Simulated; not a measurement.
**F···C2H2F3: density, localisation and related maps**

Input file:

```
crystal:
  periodic: [false, false, false]
  atoms:
    - {symbol: F, position_ang: [-1.622620, -0.481467, 0.561579]}
    - {symbol: C, position_ang: [0.118016, -0.654258, -0.312067]}
    - {symbol: H, position_ang: [-0.387658, -0.943969, -1.225264]}
    - {symbol: F, position_ang: [0.622975, -1.603380, 0.395621]}
    - {symbol: C, position_ang: [0.373736, 0.697667, 0.049177]}
    - {symbol: F, position_ang: [1.385585, 0.928642, 0.887364]}
    - {symbol: F, position_ang: [0.364122, 1.587111, -0.953378]}
    - {symbol: H, position_ang: [-0.854057, 0.469754, 0.597067]}
basis:
  gaussian: {orbitals: def2-TZVPP}
hamiltonian: {xc: pbe0, dispersion: d4}
output: {orbitals: {seedname: orbitals}}
```

Run with:

```sh
dft run in.yaml --threads 4 --pin off --events-out ev --progress --plain --max-ram 9574MiB
```

A transition-state structure; geometry: PBE0-D4/def2-TZVP.

Method: RKS PBE0-D4/def2-TZVPP.

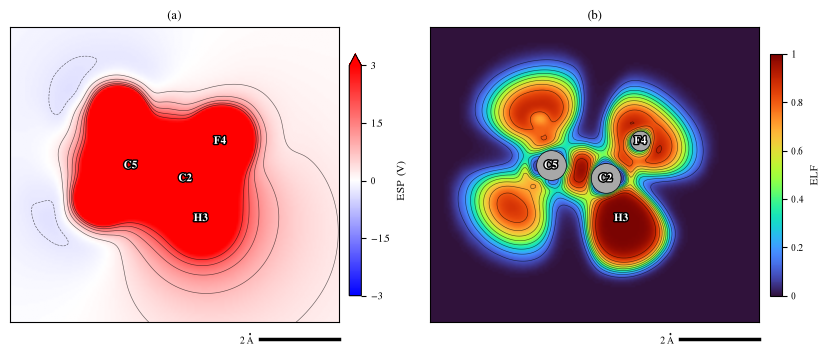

Figure 1. (a) electrostatic potential; (b) ELF on the plane of atoms F4, C2 and C5. Grey discs cover the atomic cores in the ELF map.

Read the bonding off the picture.

The plane passes through C, H and F nuclei. C–F (1.29 Å): the ELF peaks at about 0.85 between the atoms (a shared but strongly polarised pair). C–C (1.42 Å): the ELF peaks at about 0.95 between the atoms (a covalent bond). C–H (1.08 Å): the ELF climbs to about 1 towards the hydrogen, as it does in any bond to H (an ordinary covalent bond to hydrogen). The ELF also peaks beside F7, F4 and F6, away from the bonds: lone-pair regions. Outside the dense part of the complex the potential is most negative (−0.4 V) near F6, which lies off the plane.

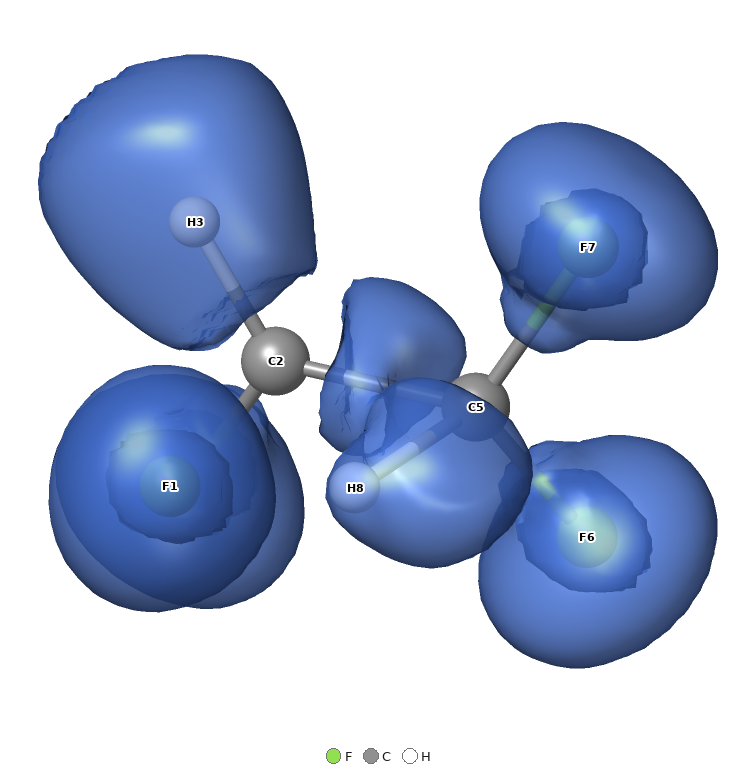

Figure 2. Isosurface of the electron localisation function at 0.75 (blue), seen from one side. Only the valence region is drawn (cores and ρ < 0.01 e/Å³ removed).

Describe the localisation domains.

At this value the surface marks out one region around a hydrogen nucleus, three regions on F in which the atom's valence shell and bonds are merged, one region wrapped around F (its valence shell) and one joined region spread over several atoms (C, H), in which their bonds and any lone pairs are merged.


F1···H8 (1.22 Å): the ELF climbs to about 0.85 towards the hydrogen. C5···H8 (1.36 Å): the ELF peaks at about 0.95 between the atoms.

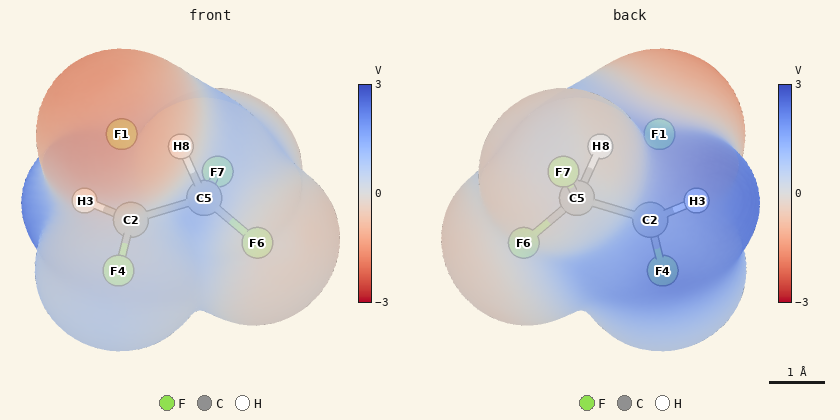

Figure 3. The molecular electrostatic potential painted on the density surface at 0.002 e/bohr³, seen from the front and from behind; the colour scale runs from red (negative) to blue (positive).

Where is the surface potential most negative and most positive?

The most negative region (about −1.5 V) lies over F1, the most positive (about +2.3 V) over H3.

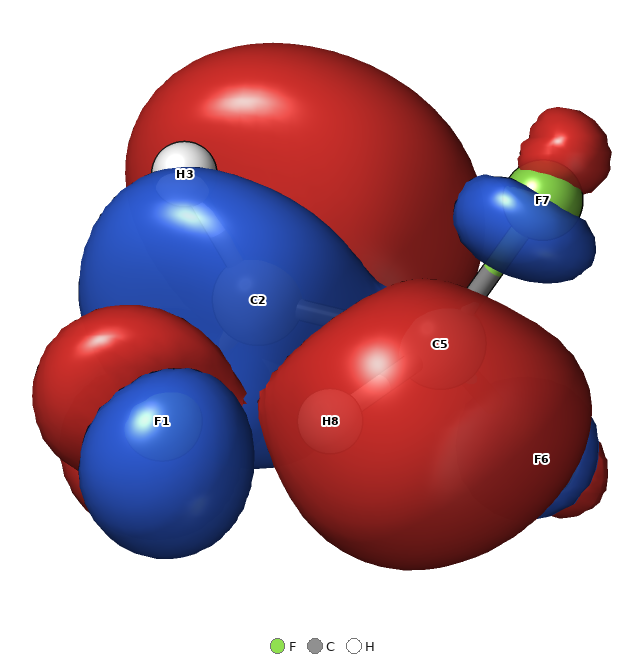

Figure 4. The LUMO at ±0.08 Å⁻³ᐟ² (red and blue are the two phases), seen from one side.

Where does this orbital lie, and at what energy?

It lies mainly on C2 (about 45 %), C5 (about 15 %), F1 (about 15 %), F4 (about 10 %) and H8 (about 5 %). Its energy is −2.62 eV.

Timing: a run of the PBE0-D4/def2-TZVPP calculation behind this (8 atoms in its input) took 2.1 s (wall time) on 4 threads of Arm Neoverse V1. The host was shared, and the program was a development build.
